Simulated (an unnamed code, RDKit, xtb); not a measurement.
# C6H7FO2: ranking a sample of isomers, part 2 of 2

Which of a sample of isomers of C6H7FO2 is the most stable in the gas at 298.15 K, and what are its properties? The sample is small against all isomers, and the most stable one of this formula need not be in it.

xtb, the unnamed code and PySCF; isolated molecules. Earlier steps stand in the parts before.

### 7 Harmonic analysis of the finalists

The lowest few in one piece go on as finalists (c582a drops out). In this search the thermal terms come from GFN2-xTB at its own nearest minimum. The first, c769b:

Contents of start.xyz:

```xyz
16
c769b
C     -1.740771     0.236086     2.499244
C     -0.756054     0.260346     1.393177
C      0.326409    -0.540409     1.253897
C      1.042183    -0.249302    -0.038942
C      0.459775     1.107673    -0.480330
C     -0.905224     1.219307     0.234403
F      2.426289    -0.194109     0.118712
O     -2.712902     0.971966     2.563452
O     -1.454107    -0.691431     3.450302
H     -2.166220    -0.600886     4.119655
H      0.630028    -1.336463     1.948043
H      0.841183    -1.060788    -0.780898
H      1.156655     1.878373    -0.090720
H      0.404542     1.224521    -1.579056
H     -1.743332     0.892252    -0.419962
H     -1.163705     2.243693     0.569593
```

Run with:

```bash
$ xtb start.xyz --gfn 2 --ohess tight
```

What it wrote, cut to the lines that bear on the results:

```text
* xtb version 6.7.1
[...]
          :  # basis functions                  43          :
[...]
          :  # electrons                        50          :
[...]
          :  Hamiltonian                  GFN2-xTB          :
[...]
          :  net charge                          0          :
          :  unpaired electrons                  0          :
[...]
   *** convergence criteria satisfied after 11 iterations ***
[...]
   *** GEOMETRY OPTIMIZATION CONVERGED AFTER 11 ITERATIONS ***
[...]
   *** convergence criteria satisfied after 3 iterations ***
[...]
         ::                     SUMMARY                     ::
         :::::::::::::::::::::::::::::::::::::::::::::::::::::
         :: total energy             -29.278931582061 Eh    ::
         :: gradient norm              0.000240018230 Eh/a0 ::
         :: HOMO-LUMO gap              3.646083249502 eV    ::
         ::.................................................::
         :: SCC energy               -29.580688596856 Eh    ::
         :: -> isotropic ES            0.062616004439 Eh    ::
         :: -> anisotropic ES          0.001028401020 Eh    ::
         :: -> anisotropic XC          0.000083875032 Eh    ::
         :: -> dispersion             -0.010922331395 Eh    ::
         :: repulsion energy           0.301757014796 Eh    ::
         :: add. restraining           0.000000000000 Eh    ::
         :: total charge              -0.000000000000 e     ::
         :::::::::::::::::::::::::::::::::::::::::::::::::::::
[...]
        25        2.0000           -0.4239662             -11.5367 (HOMO)
        26                         -0.2899751              -7.8906 (LUMO)
[...]
molecular dipole:
                 x           y           z       tot (Debye)
 q only:       -0.216      -0.338      -0.271
   full:       -0.324      -0.474      -0.200       1.545
molecular quadrupole (traceless):
[...]
          | TOTAL ENERGY              -29.278931582091 Eh   |
          | TOTAL ENTHALPY            -29.149493674827 Eh   |
          | TOTAL FREE ENERGY         -29.192669037840 Eh   |
          | GRADIENT NORM               0.000239859089 Eh/α |
[...]
```

### 8 Thermal terms of the finalists

As xtb prints them, at 298.15 K, with its own treatment of low modes:

```tsv
label	SMILES	spin	lowest mode (cm⁻¹)	zero-point (kcal/mol)	G − E (kcal/mol)
c769b	O=C(O)C1=C[C@H](F)CC1	singlet	45	75.4	54.1
c270c	CC[C@@H]1C(=O)OC=C1F	singlet	73	75.3	54.3
c171a	C=C(F)/C=C/CC(=O)O	singlet	29	73.4	51.2
```

### 9 The final energy

Single points at CCSD(T)/def2-SVP + MP2/def2-TZVPP - MP2/def2-SVP on the refined geometries decide the order.

c769b, CCSD(T)/def2-SVP:

Contents of input.yaml:

```yaml
crystal:
  periodic: [false, false, false]
  atoms:
    - symbol: C
      position_ang: [-1.740771, 0.236086, 2.499244]
    - symbol: C
      position_ang: [-0.756054, 0.260346, 1.393177]
    - symbol: C
      position_ang: [0.326409, -0.540409, 1.253897]
    - symbol: C
      position_ang: [1.042183, -0.249302, -0.038942]
    - symbol: C
      position_ang: [0.459775, 1.107673, -0.480330]
    - symbol: C
      position_ang: [-0.905224, 1.219307, 0.234403]
    - symbol: F
      position_ang: [2.426289, -0.194109, 0.118712]
    - symbol: O
      position_ang: [-2.712902, 0.971966, 2.563452]
    - symbol: O
      position_ang: [-1.454107, -0.691431, 3.450302]
    - symbol: H
      position_ang: [-2.166220, -0.600886, 4.119655]
    - symbol: H
      position_ang: [0.630028, -1.336463, 1.948043]
    - symbol: H
      position_ang: [0.841183, -1.060788, -0.780898]
    - symbol: H
      position_ang: [1.156655, 1.878373, -0.090720]
    - symbol: H
      position_ang: [0.404542, 1.224521, -1.579056]
    - symbol: H
      position_ang: [-1.743332, 0.892252, -0.419962]
    - symbol: H
      position_ang: [-1.163705, 2.243693, 0.569593]
basis:
  gaussian: {orbitals: def2-SVP}
correlation: {method: ccsd_t, frozen_orbitals: {O: 1, F: 1, C: 1, H: 0}}
```

Run with:

```bash
$ dft run input.yaml --threads 4 --pin off --max-ram 7830MiB --events-out events.jsonl --progress --plain --runs-dir runs
```

What it wrote, cut to the lines that bear on the results:

```text
Warning: RAYON_NUM_THREADS=4 ignored (pool sized by the plan → 4); use --threads N
Functional definition: HF
  name "HF"
[...]
1627 factors; integrals over basis functions are off by at most 1.3e-3 eV
[...]
mean field -13063.67806327 eV, -480.0813139461 hartree, gradient 9.7e-7 eV, S^2 0.000000; 0 other end points of the search recorded, 0 dependent functions left out; unrestricted orbitals would lower it
9 core orbitals not correlated: weight in the atoms' cores, before any rotation towards them, 1.000 or more for the frozen orbitals, at most 0.000 for the correlated occupied ones
reference -13063.67806327 eV, -480.0813139461 hartree; 25, 25 occupied and 127, 127 virtual orbitals, 1627 factors
second order -36.54240665 eV of doubles, -0.00000000 eV of singles
cycle   1  -36.80608412 eV  change   -2.6e-1 eV  update   1.5e-1
[...]
cycle  10  -37.99258525 eV  change   -5.8e-5 eV  update   2.4e-5
perturbative correction -1.27109527 eV, -0.0467118895 hartree
Total energy: -13102.94174378 eV, -481.5242275911 hartree
```

Run time: 2.1 min. Hardware: 4 threads of Arm Neoverse N1, shared host; peak memory 1.9 GiB.

### 10 c769b at MP2/def2-TZVPP

input.yaml, as its differences from that of step 9:

```diff
@@ -1 +1,4 @@
+basis:
+  gaussian:
+    orbitals: def2-TZVPP
 crystal:
@@ -35,4 +38,5 @@
       position_ang: [-1.163705, 2.243693, 0.569593]
-basis:
-  gaussian: {orbitals: def2-SVP}
-correlation: {method: ccsd_t, frozen_orbitals: {O: 1, F: 1, C: 1, H: 0}}
+total_charge: 0
+correlation:
+  method: mp2
+  frozen_orbitals: {O: 1, F: 1, C: 1, H: 0}
```

Run with:

```bash
$ dft run input.yaml --threads 4 --pin off --max-ram 7830MiB --events-out events.jsonl --progress --plain --runs-dir runs
```

What it wrote:

```text
Warning: RAYON_NUM_THREADS=4 ignored (pool sized by the plan → 4); use --threads N
Functional definition: HF
  name "HF"
  exchange = exact_x
  correlation = 0
2336 factors; integrals over basis functions are off by at most 9.1e-4 eV
mean field evaluation 1: about -13071.9881 eV, gradient 5.4e1 eV
mean field evaluation 2: about -13072.4428 eV, gradient 5.4e1 eV
mean field evaluation 4: about -13078.8188 eV, gradient 6.7e0 eV
mean field evaluation 8: about -13078.9626 eV, gradient 5.8e-1 eV
mean field evaluation 16: about -13078.9647 eV, gradient 5.4e-6 eV
mean field -13078.96473838 eV, -480.6430888946 hartree, gradient 5.4e-6 eV, S^2 0.000000; 0 other end points of the search recorded, 0 dependent functions left out; unrestricted orbitals would lower it
9 core orbitals not correlated: weight in the atoms' cores, before any rotation towards them, 1.000 or more for the frozen orbitals, at most 0.000 for the correlated occupied ones
reference -13078.96473838 eV, -480.6430888946 hartree; 25, 25 occupied and 343, 343 virtual orbitals, 2336 factors
second order -45.65956627 eV of doubles, -0.00000000 eV of singles
Total energy: -13124.62430465 eV, -482.3210470059 hartree
```

Wall time 24 s (4 threads of Arm Neoverse N1, shared host); peak memory 1.6 GiB.

### 11 c270c at CCSD(T)/def2-SVP

Contents of input.yaml:

```yaml
crystal:
  periodic: [false, false, false]
  atoms:
    - {symbol: C, position_ang: [-1.496878, -0.177883, 1.084811]}
    - {symbol: C, position_ang: [-0.103864, 0.423809, 1.262503]}
    - {symbol: C, position_ang: [0.728974, 0.465975, -0.034986]}
    - {symbol: C, position_ang: [0.085262, 1.341423, -1.124697]}
    - {symbol: C, position_ang: [0.459481, -0.690180, -2.042821]}
    - {symbol: C, position_ang: [0.893941, -0.823367, -0.776074]}
    - {symbol: F, position_ang: [1.398089, -1.923709, -0.209035]}
    - {symbol: O, position_ang: [-0.303190, 2.477590, -1.051910]}
    - {symbol: O, position_ang: [-0.020843, 0.595378, -2.293151]}
    - {symbol: H, position_ang: [-1.446771, -1.226540, 0.727111]}
    - {symbol: H, position_ang: [-2.098550, 0.401743, 0.354724]}
    - {symbol: H, position_ang: [-2.050533, -0.177228, 2.044305]}
    - {symbol: H, position_ang: [-0.178128, 1.466871, 1.634428]}
    - {symbol: H, position_ang: [0.472225, -0.147394, 2.020043]}
    - {symbol: H, position_ang: [1.722084, 0.915445, 0.196838]}
    - {symbol: H, position_ang: [0.420779, -1.394068, -2.880502]}
basis:
  gaussian:
    orbitals: def2-SVP
correlation:
  method: ccsd_t
  frozen_orbitals: {O: 1, F: 1, C: 1, H: 0}
```

Run with:

```bash
$ dft run input.yaml --threads 4 --pin off --max-ram 7830MiB --events-out events.jsonl --progress --plain --runs-dir runs
```

What it wrote, cut to the lines that bear on the results:

```text
Warning: RAYON_NUM_THREADS=4 ignored (pool sized by the plan → 4); use --threads N
Functional definition: HF
  name "HF"
[...]
1629 factors; integrals over basis functions are off by at most 1.2e-3 eV
[...]
mean field -13062.78714878 eV, -480.0485734423 hartree, gradient 1.6e-6 eV, S^2 0.000000; 0 other end points of the search recorded, 0 dependent functions left out; unrestricted orbitals would lower it
9 core orbitals not correlated: weight in the atoms' cores, before any rotation towards them, 1.000 or more for the frozen orbitals, at most 0.000 for the correlated occupied ones
reference -13062.78714878 eV, -480.0485734423 hartree; 25, 25 occupied and 127, 127 virtual orbitals, 1629 factors
second order -36.67006961 eV of doubles, -0.00000000 eV of singles
cycle   1  -36.90680776 eV  change   -2.4e-1 eV  update   1.5e-1
[...]
cycle  10  -38.13858404 eV  change   -4.3e-5 eV  update   2.9e-5
perturbative correction -1.30081748 eV, -0.0478041606 hartree
Total energy: -13102.22655030 eV, -481.4979447153 hartree
```

Wall time 2.1 min (4 threads of Arm Neoverse N1, shared host); peak memory 1.9 GiB.

For c769b, c270c, c171a the log finds that unrestricted Hartree-Fock orbitals lie lower, a sign to watch the closed-shell reference there.

### 12 Putting it together

Energies in kcal/mol from c769b; G adds the thermal terms to the CCSD(T)/def2-SVP + MP2/def2-TZVPP - MP2/def2-SVP energy. The columns left of the relaxed level are at the tight-binding geometries.

```tsv
label	SMILES	spin	GFN2-xTB	HF/STO-3G	r2SCAN-D4/def2-SVP	PBE-D3(BJ)/def2-SVP	HF/def2-SVP	MP2/def2-SVP	CCSD(T)/def2-SVP + MP2/def2-TZVPP - MP2/def2-SVP	G	share at equilibrium	T1
c769b	O=C(O)C1=C[C@H](F)CC1	singlet	0.0	0.0	0.0	0.0	0.0	0.0	0.0	0.0	100.0 %	0.014
c171a	C=C(F)/C=C/CC(=O)O	singlet	24.6	42.5	16.2	15.3	14.9	18.4	15.9	13.0	< 0.1 %	0.014
c270c	CC[C@@H]1C(=O)OC=C1F	singlet	2.5	-5.1	14.5	12.7	20.5	17.6	17.7	17.9	< 0.1 %	0.014
```

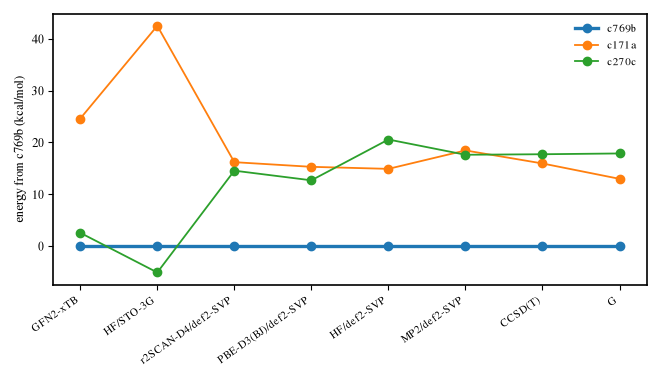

The finalists at each level, measured from c769b.

Lowest found: c769b, `O=C(O)C1=C[C@H](F)CC1`, a singlet. Bond lengths: C1–C2 1.481 Å, C2–C3 1.354 Å, C3–C4 1.506 Å, C4–C5 1.541 Å, C2–C6 1.511 Å, C5–C6 1.545 Å, C4–F7 1.394 Å, C1–O8 1.221 Å, C1–O9 1.359 Å, O9–H10 0.981 Å, C3–H11 1.099 Å, C4–H12 1.118 Å, C5–H13 1.110 Å, C5–H14 1.106 Å, C6–H15 1.112 Å, C6–H16 1.108 Å. Some angles: C1–C2–C3 126.8°, C1–C2–C6 121.2°, C3–C2–C6 112.0°, C2–C1–O8 124.0°, C2–C1–O9 113.2°, O8–C1–O9 122.9°, C2–C3–C4 110.7°, C3–C4–C5 103.7°, C3–C4–F7 112.5°, C5–C4–F7 111.9°.

```xyz
16

C    -1.7408    0.2361    2.4992
C    -0.7561    0.2603    1.3932
C     0.3264   -0.5404    1.2539
C     1.0422   -0.2493   -0.0389
C     0.4598    1.1077   -0.4803
C    -0.9052    1.2193    0.2344
F     2.4263   -0.1941    0.1187
O    -2.7129    0.9720    2.5635
O    -1.4541   -0.6914    3.4503
H    -2.1662   -0.6009    4.1197
H     0.6300   -1.3365    1.9480
H     0.8412   -1.0608   -0.7809
H     1.1567    1.8784   -0.0907
H     0.4045    1.2245   -1.5791
H    -1.7433    0.8923   -0.4200
H    -1.1637    2.2437    0.5696
```

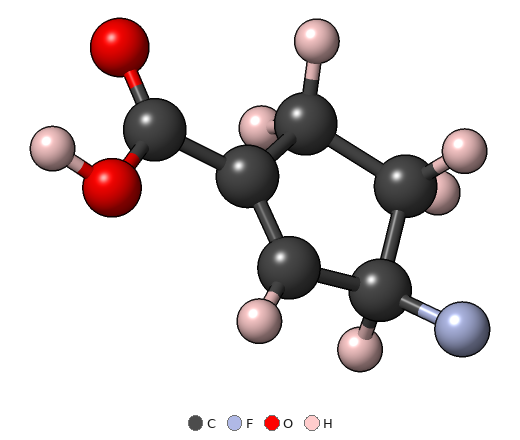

The lowest structure found, seen from a chosen angle (carbon dark grey, fluorine light blue, oxygen red, hydrogen pink).

### 13 Results

This closing draws on all 2 parts.

```
                                 quantity                                                                     value
                   lowest structure found                                            O=C(O)C1=C[C@H](F)CC1, singlet
                            next finalist                    C=C(F)/C=C/CC(=O)O, singlet, 13.0 kcal/mol higher in G
share at equilibrium, among the finalists                                                                   100.0 %
                                   funnel  37 starts, 35 minima at GFN2-xTB, 15 screening runs, 4 relaxed, 3 ranked
```

In words: The lowest structure found is `O=C(O)C1=C[C@H](F)CC1`. The margin of 13.0 kcal/mol over the next finalist is beyond the usual error of the last level; it says nothing of structures that weren't ranked. GFN2-xTB, r2SCAN-D4/def2-SVP, PBE-D3(BJ)/def2-SVP, HF/def2-SVP and MP2/def2-SVP already put its bonding pattern lowest among the structures in one piece; HF/STO-3G favours the singlet CC[C@@H]1C(=O)OC=C1F (c270a, not a finalist). One minimum inside the window was never screened. The search is not exhaustive (a finite list of starts, one conformer a finalist), so a lower isomer can't be ruled out. Only 14 drawn patterns were tried, so whole families of isomers are missing, and the result ranks this sample alone.
